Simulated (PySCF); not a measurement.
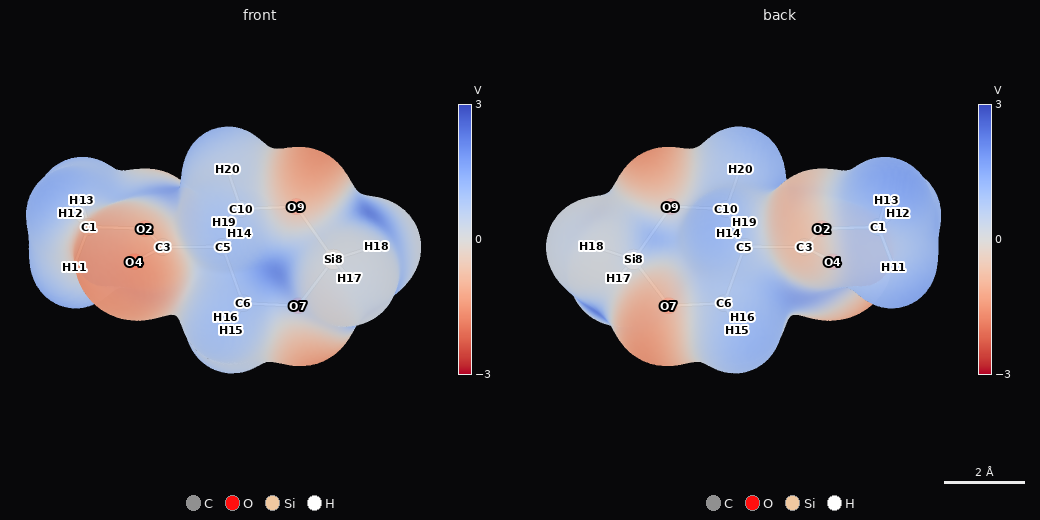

Figure. C$_{5}$H$_{10}$O$_{4}$Si (SMILES COC(=O)C1CO[SiH2]OC1). The molecular electrostatic potential painted on the density surface at 0.004 e/bohr³, seen from the front and from behind; red is negative and blue positive.

Geometry: GFN2-xTB.

Level of theory: PySCF, PBE0/6-31G*, SCF density, gas phase, non-relativistic.

```tsv
atom	x (Å)	y (Å)	z (Å)
C	3.5312	0.0323	-0.0996
O	2.2104	-0.0680	0.4240
C	1.2085	0.0591	-0.4456
O	1.3584	0.2570	-1.6226
C	-0.1342	-0.0657	0.2384
C	-0.9297	-1.2080	-0.4071
O	-2.1863	-1.3757	0.1758
Si	-3.1134	-0.1067	0.6187
O	-2.1547	1.2129	0.6997
C	-0.9016	1.2552	0.0879
H	3.8112	-0.9037	-0.5860
H	3.5865	0.8418	-0.8293
H	4.1831	0.2279	0.7478
H	0.0053	-0.2783	1.3015
H	-0.3906	-2.1540	-0.2831
H	-1.0339	-1.0046	-1.4801
H	-4.1412	0.1116	-0.3954
H	-3.5640	-0.3739	1.9705
H	-1.0094	1.4833	-0.9799
H	-0.3409	2.0682	0.5631
```

> Where is the surface potential most negative and most positive?

The most negative region (about −1.6 V) lies over O4, the most positive (about +2.0 V) over Si8. O4 is a likely acceptor of a hydrogen bond.

> What dipole moment does the calculation give?

Its dipole moment is 2.16 D.

Time and hardware: the PBE0/6-31G* NMR shielding run behind this (20 atoms in its input) needed 32 s (wall time) on one thread of Arm Neoverse V2, with a peak memory of 0.88 GiB. The host was shared with other jobs.
